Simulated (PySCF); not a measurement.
**C2H4O2P2 (SMILES [H]/P=P\C(=O)OC): density, localisation and related maps**

The calculation's input:

```
{"job": {"kind": "nmr", "xc": "PBE0", "basis": "pcSseg-1", "pop": false}, "charge": 0, "multiplicity": 1}
C     -1.830576    -0.545752     0.228207
O     -0.767609     0.081215    -0.481653
C      0.446958     0.014112     0.051060
O      0.688973    -0.195184     1.213288
P      1.672813     0.033155    -1.343169
P      3.419499    -0.182846    -0.329768
H     -1.644970    -1.619013     0.293879
H     -1.917736    -0.134387     1.236237
H     -2.733541    -0.348824    -0.343674
H      2.866183    -0.145752     0.961870
```

Launched as:

```sh
OMP_NUM_THREADS=1 python probes_run.py task.json out
```

Geometry: GFN2-xTB, dihedral held.

Theory: PySCF 2.14.0, PBE0/pcSseg-1, SCF density, gas phase, non-relativistic.

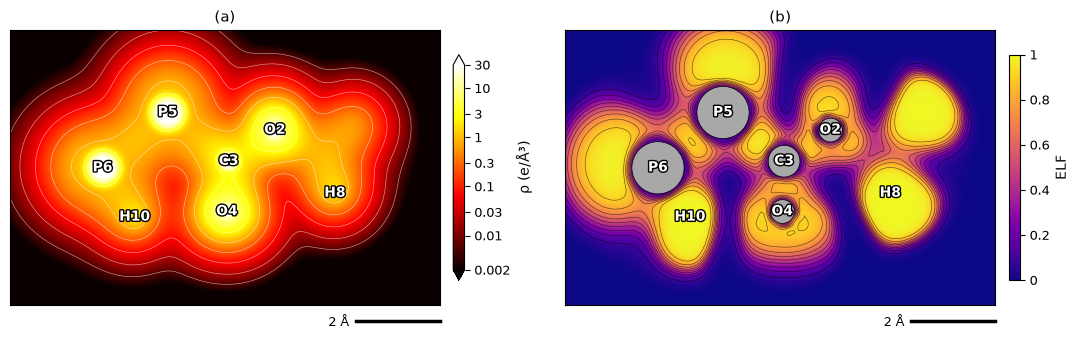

Figure 1. (a) electron density; (b) electron localisation function on the plane of atoms O2, C3 and P5. Grey discs cover the atomic cores in the ELF map.

What do the fields say about this system?

The plane passes through O, C, P and H nuclei.
C–O (1.21 Å): ρ is about 3.3 e/Å³ halfway; the ELF peaks at about 0.85 between the atoms (a short, multiple covalent bond).
C–P (1.86 Å): ρ is about 1.1 e/Å³ halfway; the ELF peaks at about 0.95 between the atoms: a covalent bond.
P–P (2.03 Å): ρ is about 1 e/Å³ halfway; the ELF peaks at about 0.90 between the atoms, as expected for a covalent bond.
C–O (1.33 Å): ρ is about 2.5 e/Å³ halfway; the ELF peaks at about 0.90 between the atoms: a polar covalent bond.
P–H (1.41 Å): ρ is about 1.1 e/Å³ halfway; the ELF climbs to about 1 towards the hydrogen, as it does in any bond to H.
The ELF also peaks beside O4, P6, O2 and P5, away from the bonds: lone-pair regions.

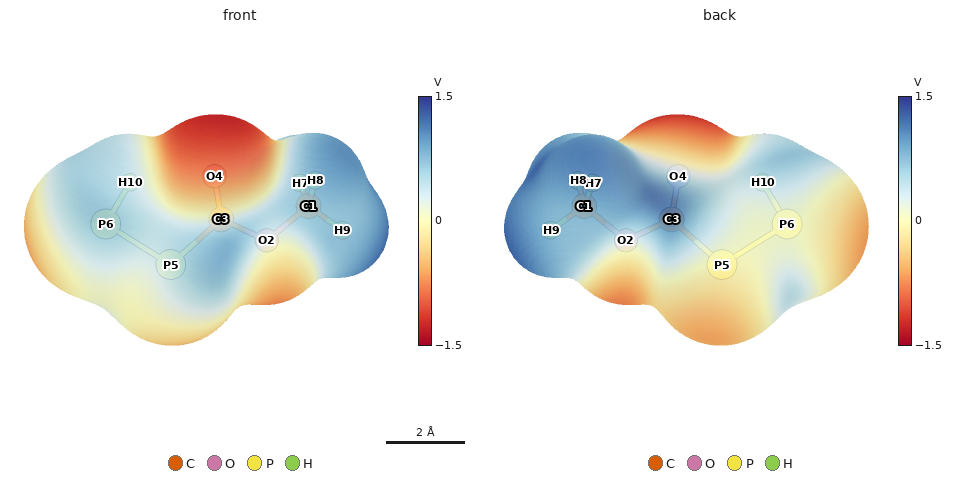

Figure 2. The electrostatic potential painted on the density surface at 0.002 e/bohr³, seen from the front and from behind; red is negative and blue positive.

Which sites attract a positive test charge, and which a negative one?

A positive charge is drawn to the negative regions and a negative charge to the positive ones. The most negative region (about −1.3 V) lies over O4, the most positive (about +1.2 V) over C1, C3 and H9. O4 is a likely acceptor of a hydrogen bond.

What dipole moment does the calculation give?

Its dipole moment is 2.33 D.

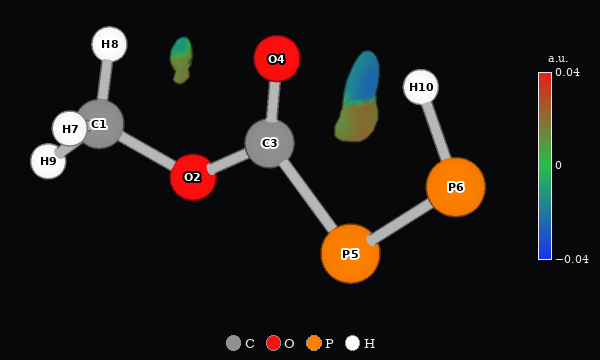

Figure 3. Non-covalent interaction (NCI) plot: the surface where the reduced density gradient is 0.5, for densities under 0.05 a.u., coloured by sign(λ₂)ρ; seen at an oblique angle.

Which non-covalent interactions does the plot reveal?

- H10···O4 (2.2 Å): a weak contact, attractive (blue-green) on one side and crowded (olive to red) on the other
- Between C1 and H8 on one side and O4 and C3 on the other: a weak contact (green)

Time and hardware: the PBE0/pcSseg-1 NMR shielding run behind this (10 atoms in its input) took 16 s (wall time) on one thread (processor not recorded).
